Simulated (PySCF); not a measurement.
```xyz
10

C     2.3395    0.6031    1.3914
C     1.7435    0.2186    0.4292
C     1.0135   -0.2336   -0.7462
S    -0.4751    0.7709   -1.0640
C    -1.5259    0.1353    0.2963
F    -1.5758   -1.1989    0.2896
F    -1.0864    0.5063    1.4944
F    -2.7643    0.5892    0.1535
H     1.6276   -0.1111   -1.6390
H     0.7123   -1.2752   -0.6277
```

Geometry: GFN2-xTB.

Method: UKS B3LYP, pcH-1 on C F H S, non-relativistic, mean-field spin-orbit, GIAO (PySCF).

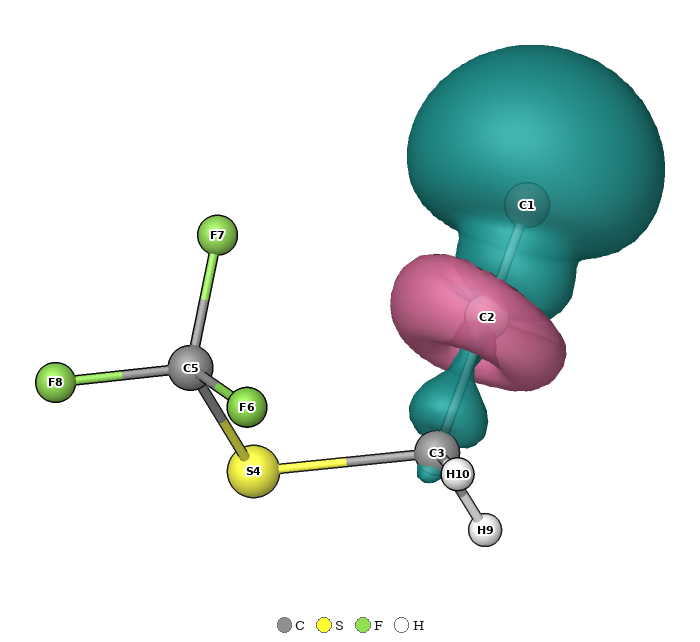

C4H2F3S (doublet). Isosurfaces of the spin density (α minus β) at +0.02 (teal) and −0.02 e/Å³ (pink), seen at a tilt.

Q: Describe the spin distribution.

A: The unpaired spin (1 electron) lies mostly on C1 (about 1.0), in electrons by Hirshfeld's partition.

Timing: the PySCF run behind this (10 atoms in its input) took 75 s (wall time) on one thread of Arm Neoverse V1, with a peak memory of 0.89 GiB. The host was shared with other jobs.
